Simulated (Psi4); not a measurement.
**Run report: CH6O2Si, geometry relaxation (part 1 of 4)**

- system: CH6O2Si
- method: PBE0/def2-TZVP, RKS, dispersion D4 (Psi4 1.11)

The geometry comes from this level: PBE0-D4/def2-TZVP.

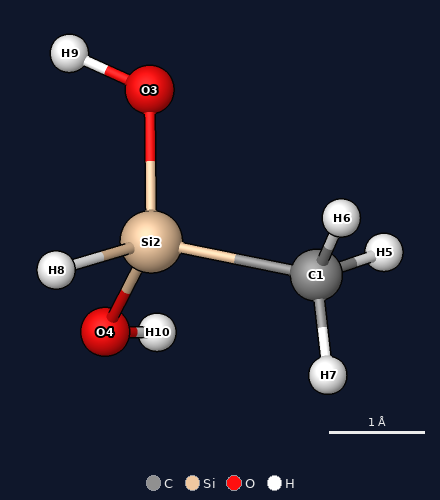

Figure 1. The input geometry (ball-and-stick view, seen at a tilt; atoms are numbered from 1 in the order of the input). Bond lengths as drawn: C–H 1.09 Å, C–Si 1.85 Å, H–O 0.96 Å, H–Si 1.48 Å and O–Si 1.65 Å.

**Input (calc.inp)**
```
memory 1600 MB

molecule m {
  0 1
  C     -2.44341588     0.65724675    -0.27665590
  Si     0.97793327     0.34015070     0.39079536
  O      1.22907787    -2.18452340     2.19359409
  O      2.69285973     0.11054898    -2.19510587
  H     -3.17681859    -1.03897142    -1.20110992
  H     -3.50241840     0.92426505     1.47549816
  H     -2.80510946     2.27485231    -1.50686761
  H      2.05715586     2.58873582     1.67184070
  H      2.87521830    -2.58306664     2.83421124
  H      2.25274251    -1.18599212    -3.38053106
  units au
}

set geom_maxiter 60

e, wfn = opt("pbe0-d4/def2-TZVP", return_wfn=True)
print_variables()
```

Machine: 1 thread of Intel Xeon @ 2.90GHz (Ice Lake), 64 GiB of memory available, shared host.

Run as:
```bash
psi4 calc.inp calc.out -n 1
```

**What the program printed**
```
Psi4 1.11 release

gradient() will perform analytic gradient computation.

   => Loading Basis Set <=

    Name: DEF2-TZVP
    Role: ORBITAL
    Keyword: BASIS

   => PBE0-D4(BJ,EEQ)ATM: Empirical Dispersion <=

        a1 =       0.400856
        a2 =       5.029288
       alp =      16.000000
        s6 =       1.000000
        s8 =       1.200655
        s9 =       1.000000
        ga =       3.000000
        gc =       2.000000
        wf =       6.000000

         ---------------------------------------------------------
                                   SCF
                              RKS Reference
                        1 Threads,   1525 MiB Core
         ---------------------------------------------------------

  ==> Geometry <==

    Molecular point group: c1
    Full point group: C1

    Geometry (in Bohr), charge = 0, multiplicity = 1:

       Center              X                  Y                   Z               Mass
    ------------   -----------------  -----------------  -----------------  -----------------
         C           -3.192674124998     0.846729114626    -0.372554510999    12.000000000000
         SI           0.228675025002     0.529633064626     0.294896749001    27.976926534650
         O            0.479819625002    -1.995041035374     2.097695479001    15.994914619570
         O            1.943601485002     0.300031344626    -2.291004480999    15.994914619570
         H           -3.926076834998    -0.849489055374    -1.297008530999     1.007825032230
         H           -4.251676644998     1.113747414626     1.379599549001     1.007825032230
         H           -3.554367704998     2.464334674626    -1.602766220999     1.007825032230
         H            1.307897615002     2.778218184626     1.575942089001     1.007825032230
         H            2.125960055002    -2.393584275374     2.738312629001     1.007825032230
         H            1.503484265002    -0.996509755374    -3.476429670999     1.007825032230

  Running in c1 symmetry.

  Rotational constants: A =      0.21928  B =      0.20007  C =      0.12221 [cm^-1]
  Rotational constants: A =   6573.89923  B =   5997.90954  C =   3663.74784 [MHz]
  Nuclear repulsion =  183.964371712465692

  Charge       = 0
  Multiplicity = 1
  Electrons    = 42
  Nalpha       = 21
  Nbeta        = 21

  ==> Algorithm <==

  SCF Algorithm Type is DF.
  DIIS enabled.
  MOM disabled.
  Fractional occupation disabled.
  Guess Type is SAD.
  Energy threshold   = 1.00e-08
  Density threshold  = 1.00e-08
  Integral threshold = 1.00e-12

  ==> Primary Basis <==

  Basis Set: DEF2-TZVP
    Blend: DEF2-TZVP
    Number of shells: 70
    Number of basis functions: 166
    Number of Cartesian functions: 186
    Spherical Harmonics?: true
    Max angular momentum: 3

  ==> DFT Potential <==

   => LibXC <=

    Version 7.1.2

   => Composite Functional: PBE0-D4BJEEQATM <=

    PBE0-d4bjeeqatm Hyb-GGA Exchange-Correlation Functional

    Deriv               =              1
    GGA                 =           TRUE
    Meta                =          FALSE

    Exchange Hybrid     =           TRUE
    MP2 Hybrid          =          FALSE

   => Exchange Functionals <=

    0.7500   Perdew, Burke & Ernzerhof

   => Exact (HF) Exchange <=

    0.2500               HF

   => Correlation Functionals <=

    1.0000   Perdew, Burke & Ernzerhof

   => LibXC Density Thresholds  <==

    XC_HYB_GGA_XC_PBEH:  1.00E-15

   => Molecular Quadrature <=

    Radial Scheme          =       TREUTLER
    Pruning Scheme         =           NONE
    Nuclear Scheme         =       TREUTLER

    Blocking Scheme        =         OCTREE
    BS radius alpha        =              1
    Pruning alpha          =              1
    Radial Points          =             75
    Spherical Points       =            302
    Total Points           =         215970
    Total Blocks           =           1639
    Max Points             =            256
    Max Functions          =            163
    Weights Tolerance      =       1.00E-15

   => Loading Basis Set <=

    Name: (DEF2-TZVP AUX)
    Role: JKFIT
    Keyword: DF_BASIS_SCF

  ==> Integral Setup <==

  DFHelper Memory: AOs need 0.101 GiB; user supplied 0.362 GiB.
  SCF_SUBTYPE=INCORE selected. In-core MEM_DF algorithm will be used.
  Using in-core AOs.

  ==> MemDFJK: Density-Fitted J/K Matrices <==

    J tasked:                   Yes
    K tasked:                   Yes
    wK tasked:                   No
    Memory [MiB]:               370
    Algorithm:                 Core
    Schwarz Cutoff:           1E-12
    Mask sparsity (%):       1.5459
    Fitting Condition:        1E-10

   => Auxiliary Basis Set <=

  Basis Set: (DEF2-TZVP AUX)
    Blend: DEF2-UNIVERSAL-JKFIT
    Number of shells: 149
    Number of basis functions: 465
    Number of Cartesian functions: 550
    Spherical Harmonics?: true
    Max angular momentum: 4

  Cached 100.0% of DFT collocation blocks in 0.755 [GiB].

  Minimum eigenvalue in the overlap matrix is 1.1253425609E-03.
  Reciprocal condition number of the overlap matrix is 1.5893770628E-04.
    Using symmetric orthogonalization.

  ==> Pre-Iterations <==

  SCF Guess: Superposition of Atomic Densities via on-the-fly atomic UHF (no occupation information).

   -------------------------
    Irrep   Nso     Nmo
   -------------------------
     A        166     166
   -------------------------
    Total     166     166
   -------------------------

  ==> Iterations <==

                           Total Energy        Delta E     RMS |[F,P]|

   @DF-RKS iter SAD:  -480.79508588925694   -4.80795e+02   0.00000e+00
   @DF-RKS iter   1:  -481.05320382582869   -2.58118e-01   6.73322e-03 DIIS/ADIIS
   @DF-RKS iter   2:  -480.67124351107742    3.81960e-01   8.75700e-03 DIIS/ADIIS
   @DF-RKS iter   3:  -481.52370919562907   -8.52466e-01   1.00977e-03 DIIS/ADIIS
   @DF-RKS iter   4:  -481.53256611079519   -8.85692e-03   3.84495e-04 DIIS/ADIIS
   @DF-RKS iter   5:  -481.53445642676712   -1.89032e-03   5.09118e-05 DIIS
   @DF-RKS iter   6:  -481.53447858670842   -2.21599e-05   1.48076e-05 DIIS
   @DF-RKS iter   7:  -481.53448021549724   -1.62879e-06   7.94537e-06 DIIS
   @DF-RKS iter   8:  -481.53448080101532   -5.85518e-07   1.06488e-06 DIIS
   @DF-RKS iter   9:  -481.53448081521935   -1.42040e-08   1.94898e-07 DIIS
   @DF-RKS iter  10:  -481.53448081569593   -4.76575e-10   4.63777e-08 DIIS
   @DF-RKS iter  11:  -481.53448081572390   -2.79670e-11   7.53596e-09 DIIS
  Energy and wave function converged.

  ==> Post-Iterations <==

   Electrons on quadrature grid:
      Ntotal   =   42.0000074391 ; deviation = 7.439e-06

    Orbital Energies [Eh]
    ---------------------

    Doubly Occupied:

       1A    -66.258594     2A    -19.203193     3A    -19.203159
       4A    -10.202694     5A     -5.334689     6A     -3.669931
       7A     -3.668835     8A     -3.667560     9A     -1.039182
      10A     -1.019698    11A     -0.721487    12A     -0.578526
      13A     -0.537477    14A     -0.436465    15A     -0.427146
      16A     -0.411479    17A     -0.396449    18A     -0.390997
      19A     -0.342447    20A     -0.335441    21A     -0.313151

    Virtual:

      22A      0.028455    23A      0.044929    24A      0.059654
      25A      0.097300    26A      0.107449    27A      0.126186
      28A      0.131416    29A      0.136072    30A      0.150615
      31A      0.206791    32A      0.223120    33A      0.231956
      34A      0.242063    35A      0.257149    36A      0.267301
      37A      0.295318    38A      0.336579    39A      0.370177
      40A      0.384633    41A      0.404265    42A      0.430812
      43A      0.434606    44A      0.466271    45A      0.473852
      46A      0.509825    47A      0.523766    48A      0.543894
      49A      0.557969    50A      0.579631    51A      0.591010
      52A      0.618034    53A      0.652790    54A      0.706735
      55A      0.741538    56A      0.758627    57A      0.779298
      58A      0.810374    59A      0.823928    60A      0.886853
      61A      0.962820    62A      0.989196    63A      1.011412
      64A      1.022012    65A      1.052042    66A      1.067635
      67A      1.098441    68A      1.144710    69A      1.163956
      70A      1.183049    71A      1.263192    72A      1.326130
      73A      1.332290    74A      1.348390    75A      1.396168
      76A      1.463604    77A      1.484781    78A      1.514340
      79A      1.537855    80A      1.588865    81A      1.601886
      82A      1.619008    83A      1.637940    84A      1.660289
      85A      1.688421    86A      1.731459    87A      1.801320
      88A      1.864165    89A      1.913957    90A      1.934206
      91A      1.958016    92A      1.984687    93A      2.002622
      94A      2.027287    95A      2.066549    96A      2.091574
      97A      2.097341    98A      2.167540    99A      2.261326
     100A      2.278641   101A      2.295329   102A      2.331054
     103A      2.361158   104A      2.379744   105A      2.413628
     106A      2.452745   107A      2.472548   108A      2.519588
     109A      2.552877   110A      2.595785   111A      2.607803
     112A      2.733843   113A      2.794727   114A      2.796855
     115A      2.821821   116A      2.852221   117A      2.896499
     118A      2.955529   119A      2.989062   120A      3.143339
     121A      3.154873   122A      3.246746   123A      3.344143
     124A      3.353279   125A      3.370453   126A      3.422274
     127A      3.459170   128A      3.586327   129A      3.609098
     130A      3.644953   131A      3.823108   132A      3.929847
     133A      4.263150   134A      4.268557   135A      4.396972
     136A      5.137552   137A      5.148780   138A      5.161678
     139A      5.170353   140A      5.193083   141A      5.203158
     142A      5.306403   143A      5.307547   144A      5.424717
     145A      5.436237   146A      5.510538   147A      5.512016
     148A      6.209380   149A      6.240820   150A      6.355976
     151A      6.397932   152A      6.423285   153A      6.513006
     154A      6.560108   155A      6.625893   156A      6.633323
     157A      6.652073   158A      6.678127   159A      6.859265
     160A      7.042221   161A      7.074919   162A      7.116195
     163A     11.837677   164A     22.290030   165A     43.572961
     166A     43.608167

    Final Occupation by Irrep:
              A
    DOCC [    21 ]
    NA   [    21 ]
    NB   [    21 ]

  @DF-RKS Final Energy:  -481.53448081572390

   => Energetics <=

    Nuclear Repulsion Energy =            183.9643717124656916
    One-Electron Energy =               -1030.1312631522589527
    Two-Electron Energy =                 399.1596997132838851
    DFT Exchange-Correlation Energy =     -34.5220802282948185
    Empirical Dispersion Energy =          -0.0052088609196472
    VV10 Nonlocal Energy =                  0.0000000000000000
    Total Energy =                       -481.5344808157238958

Computation Completed

Properties will be evaluated at   0.000000,   0.000000,   0.000000 [a0]

Properties computed using the SCF density matrix

 Multipole Moments:

 ------------------------------------------------------------------------------------
     Multipole            Electronic (a.u.)      Nuclear  (a.u.)        Total (a.u.)
 ------------------------------------------------------------------------------------

 L = 1.  Multiply by 2.5417464519 to convert [e a0] to [Debye]
 Dipole X            :          3.3125889           -3.3620048           -0.0494158
 Dipole Y            :         -1.3776332            1.0518773           -0.3257560
 Dipole Z            :          0.1743970           -0.3355948           -0.1611978
 Magnitude           :                                                    0.3668018

 ------------------------------------------------------------------------------------

	total time  =         13 seconds =       0.22 minutes

         ------------------------------------------------------------
                                   SCF GRAD
         ------------------------------------------------------------

  ==> Geometry <==

    Molecular point group: c1
    Full point group: C1

    Geometry (in Bohr), charge = 0, multiplicity = 1:

       Center              X                  Y                   Z               Mass
    ------------   -----------------  -----------------  -----------------  -----------------
         C           -3.192674124998     0.846729114626    -0.372554510999    12.000000000000
         SI           0.228675025002     0.529633064626     0.294896749001    27.976926534650
         O            0.479819625002    -1.995041035374     2.097695479001    15.994914619570
         O            1.943601485002     0.300031344626    -2.291004480999    15.994914619570
         H           -3.926076834998    -0.849489055374    -1.297008530999     1.007825032230
         H           -4.251676644998     1.113747414626     1.379599549001     1.007825032230
         H           -3.554367704998     2.464334674626    -1.602766220999     1.007825032230
         H            1.307897615002     2.778218184626     1.575942089001     1.007825032230
         H            2.125960055002    -2.393584275374     2.738312629001     1.007825032230
         H            1.503484265002    -0.996509755374    -3.476429670999     1.007825032230

  Nuclear repulsion =  183.964371712465692

  ==> Basis Set <==

  Basis Set: DEF2-TZVP
    Blend: DEF2-TZVP
    Number of shells: 70
    Number of basis functions: 166
    Number of Cartesian functions: 186
    Spherical Harmonics?: true
    Max angular momentum: 3

  ==> DFJKGrad: Density-Fitted SCF Gradients <==

    Gradient:                    1
    J tasked:                  Yes
    K tasked:                  Yes
    wK tasked:                  No
    Integrals threads:           1
    Memory [MiB]:             1144
    Schwarz Cutoff:          1E-12
    Fitting Condition:       1E-10

   => Auxiliary Basis Set <=

  Basis Set: (DEF2-TZVP AUX)
    Blend: DEF2-UNIVERSAL-JKFIT
    Number of shells: 149
    Number of basis functions: 465
    Number of Cartesian functions: 550
    Spherical Harmonics?: true
    Max angular momentum: 4

  ==> DFT Potential <==

   => LibXC <=

    Version 7.1.2

   => Composite Functional: PBE0-D4BJEEQATM <=

    PBE0-d4bjeeqatm Hyb-GGA Exchange-Correlation Functional

    Deriv               =              1
    GGA                 =           TRUE
    Meta                =          FALSE

    Exchange Hybrid     =           TRUE
    MP2 Hybrid          =          FALSE

   => Exchange Functionals <=

    0.7500   Perdew, Burke & Ernzerhof

   => Exact (HF) Exchange <=

    0.2500               HF

   => Correlation Functionals <=

    1.0000   Perdew, Burke & Ernzerhof

   => LibXC Density Thresholds  <==

    XC_HYB_GGA_XC_PBEH:  1.00E-15

   => Molecular Quadrature <=

    Radial Scheme          =       TREUTLER
    Pruning Scheme         =           NONE
    Nuclear Scheme         =       TREUTLER

    Blocking Scheme        =         OCTREE
    BS radius alpha        =              1
    Pruning alpha          =              1
    Radial Points          =             75
    Spherical Points       =            302
    Total Points           =         215970
    Total Blocks           =           1639
    Max Points             =            256
    Max Functions          =            163
    Weights Tolerance      =       1.00E-15

  -Total Gradient:
     Atom            X                  Y                   Z
    ------   -----------------  -----------------  -----------------
       1        0.000070061870    -0.000022489392     0.000024518298
       2       -0.000020029291    -0.000039347997    -0.000063627123
       3       -0.000137312946    -0.000105535136    -0.000018509888
       4       -0.000028600112    -0.000100441123    -0.000068614809
       5       -0.000004081789    -0.000015418601    -0.000016448914
       6       -0.000004164725     0.000031177297     0.000020776862
       7       -0.000013933582     0.000013420627    -0.000022875706
       8       -0.000010082404     0.000015196006     0.000026633236
       9        0.000068372533    -0.000017845886     0.000015320263
      10        0.000009826032    -0.000001412020    -0.000013207381

	total time  =          5 seconds =       0.08 minutes

    			-----------------------------------------

    			 OPTKING 3.0: for geometry optimizations

    			        with contributions from

    			-----------------------------------------

	                            ===> Fragment 1 <==
```

Cost: the Psi4 run behind this (10 atoms in its input) took 31 s (wall time) on one thread of Intel Xeon Platinum 8375C (Ice Lake). The machine was shared, so the time is rough.
